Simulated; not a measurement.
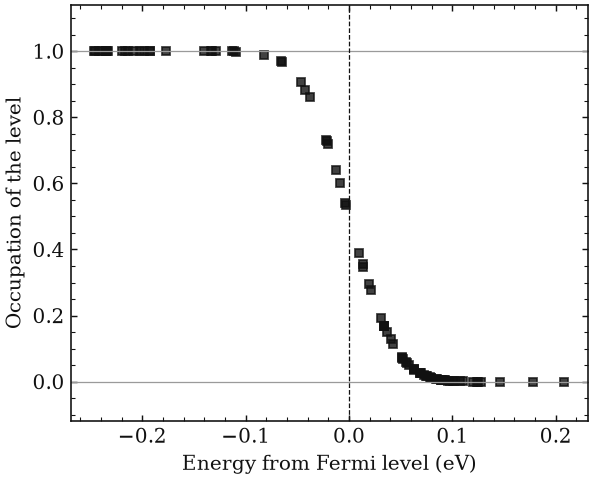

Occupations of the one-electron levels of the k mesh against their energy, from a run on PmS2, space group Fm-3m, 3 atoms in the cell, with the program.

Name the smearing function and its width.

Answer. Gaussian smearing with a width of 0.05 eV. The occupations stay between 0 and 1 and die off fast, as an error function; the slope at the Fermi level is 1/(√π × width).

The run behind this (3 atoms in its input) took 53 s of wall time on 2 threads of Arm Neoverse V2, with a peak memory of 0.78 GiB. The host was shared, so the time is rough. The program was a development build.
